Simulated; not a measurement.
# I(V) of Al(100) / 4 layers LiH / Fe(100), part 3 of 3

How much leaks through the barrier in Al(100) / 4 layers LiH / Fe(100)?

unnamed code; plane-wave DFT, PBE+D3(BJ), PAW files, collinear spin; relaxation of a short slab with its lowest layers held; PAW set soft_1 (the session's first sound run).

So far. Step 2 (Relaxation of a short slab): The largest force component on a free atom ends at 0.028 eV/Å, under the tolerance of 0.03, after 18 steps.

## Step 3: The bias sweep (continued)

Level of this step: plane-wave DFT, PBE, PAW files, collinear spin; density and current solved under bias between two reservoirs (Landauer), middle relaxed in a short slab, bulk layers laid on; PAW set soft_1.

Hartree potential energy less that at 0 V, planar mean against z:

| z (Å) | 0.5 V (eV) | -0.5 V (eV) | 1 V (eV) | -1 V (eV) |
| --- | --- | --- | --- | --- |
| 10 | 0.233 | -0.233 | 0.465 | -0.462 |
| 20 | 0.232 | -0.226 | 0.463 | -0.454 |
| 30 | 0.233 | -0.231 | 0.463 | -0.463 |
| 40 | -0.240 | 0.242 | -0.480 | 0.487 |
| 50 | -0.266 | 0.265 | -0.532 | 0.531 |
| 60 | -0.267 | 0.266 | -0.533 | 0.534 |

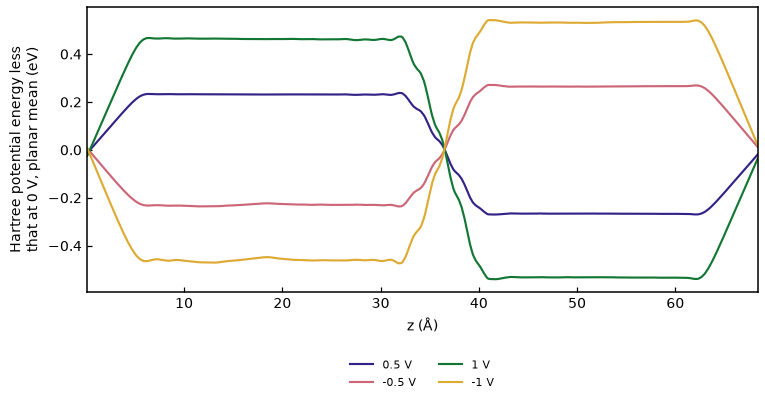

Hartree potential energy less that at 0 V, planar mean, plotted against z.

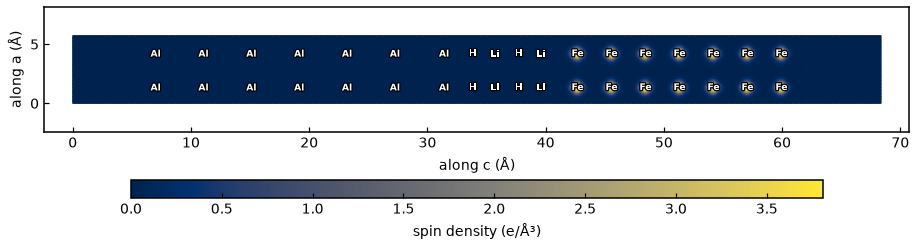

Spin density in the ca plane at fractional y = 0.000, with atoms of Al and H and Li and Fe within 0.2 Å of it. The map starts off the cell's origin, so that atoms lie inside it.

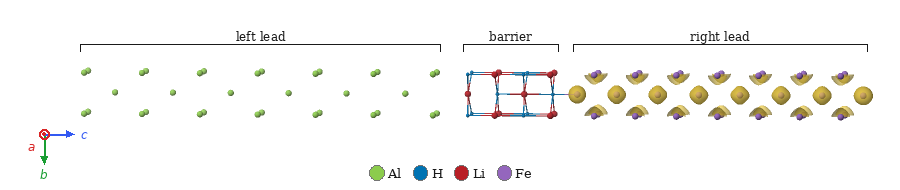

Surface of spin density = 0.67 e/Å³, which holds about 70 % of the integral of its size.

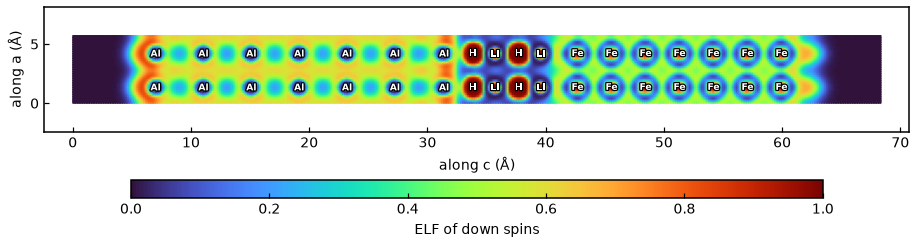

ELF of down spins in the ca plane at fractional y = 0.000, with atoms of Al and H and Li and Fe within 0.2 Å of it. It is the smooth field of the valence electrons, not physical close to the nuclei. The map starts off the cell's origin, so that atoms lie inside it.

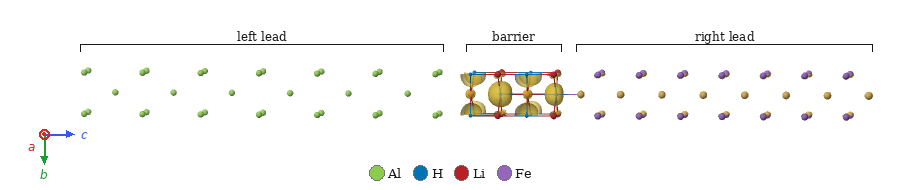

Surface of ELF of down spins = 0.85.

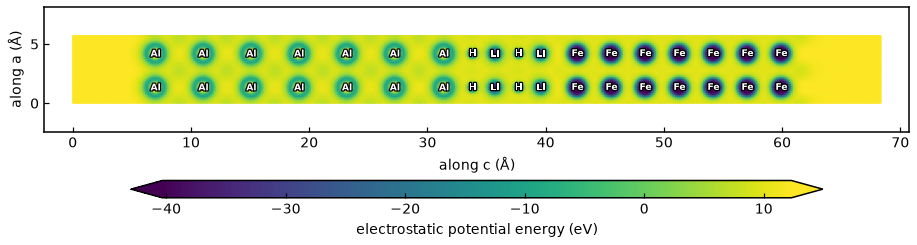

Electrostatic potential energy in the ca plane at fractional y = 0.000, with atoms of Al and H and Li and Fe within 0.2 Å of it. With pseudopotentials it is smooth inside the atoms' cores, unlike the true potential. The map starts off the cell's origin, so that atoms lie inside it.

The biased cycles converged, and the potential of a lead differs from one period to the next by at most 49 meV, within some hundredths of an eV as wanted.

By hand: at 1 V the transmission averages 0.0126 per spin between −V/2 and V/2, so I ≈ G0 T V = 7.748×10⁻⁵ S × 0.0126 × 1 V = 9.8e-7 A, against 9.8e-7 A from the program's sum.

## Step 4: Differences of the sweep

This step: plane-wave DFT, PBE, PAW files, collinear spin; density and current solved under bias between two reservoirs (Landauer), differences of the sweep; PAW set soft_1.

dI/dV by differences against bias:

| bias (V) | dI/dV by differences (G0 a cell) |
| --- | --- |
| -0.750 | 0.0104 |
| -0.250 | 0.0136 |
| 0.250 | 0.0130 |
| 0.750 | 0.0123 |

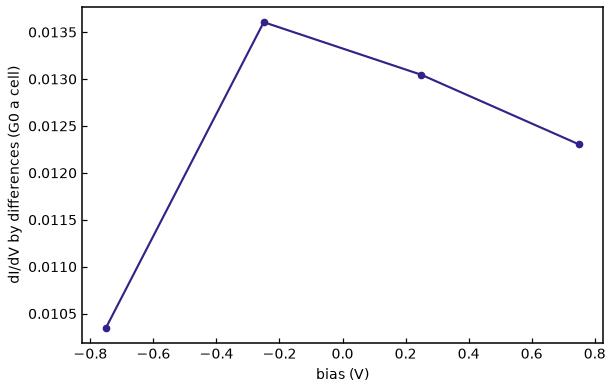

dI/dV by differences against bias.

Rectification, by row:

| \|V\| (V) | I(+V) / \|I(-V)\| |
| --- | --- |
| 0.5 | 0.9588 |
| 1 | 1.058 |

## Step 5: Summary of results

| Property | Result |
| --- | --- |
| conductance at 0 V | 1.4e13 S/m² |
| current density at -1 V | -1.13e13 A/m² |
| current density at -0.5 V | -6.43e12 A/m² |
| current density at 0.5 V | 6.17e12 A/m² |
| current density at 1 V | 1.20e13 A/m² |
| voltage drop at 1 V | 0.994 V |

**Reading.** The junction passes 1.2e13 A/m² at 1 V and has a conductance of 1.4e13 S/m² at 0 V. With 0.014 G0 per surface cell the junction is in the tunnelling regime. 99.4 % of the bias falls between the cuts in the two leads at 1 V, the rest at the reservoirs. From 0.5 to 1 V in size, I/V changes by a factor of 0.97 on the positive branch (near linear) and 0.88 on the negative one (near linear). At ±1 V the two directions differ by 5.8 % (9.8 % on the half mesh), too little to show a rectification. On every other k-point the current differs by up to 7.2 % (at 0.5 V), a sign, though no proof, that the mesh serves. A semilocal functional makes the barrier's gap too small, which is expected to leave the current too high. One magnetic start was tried, and the two spins conduct in parallel without mixing. The LiH is strained by -0.86 % in plane.

Measured cost of this study's runs, whether or not they are used above (cutoff 420 eV), all on 4 threads of Arm Neoverse V1, shared host:

| run | level | formula | atoms | k-mesh | wall time |
| --- | --- | --- | --- | --- | --- |
| relaxation of atoms | PBE+D3(BJ), spin-polarised | LiAlFeH | 16 | 9×9×1 | 5.4 min |
| SCF and current under bias | PBE, spin-polarised | Li4Al13Fe15H4 | 36 | 7×7×1 | 66 min |

[Hosts, paths, dates, database ids (printed as entryN), source tags and the programs' standing remarks are cut or masked in the printed files.]
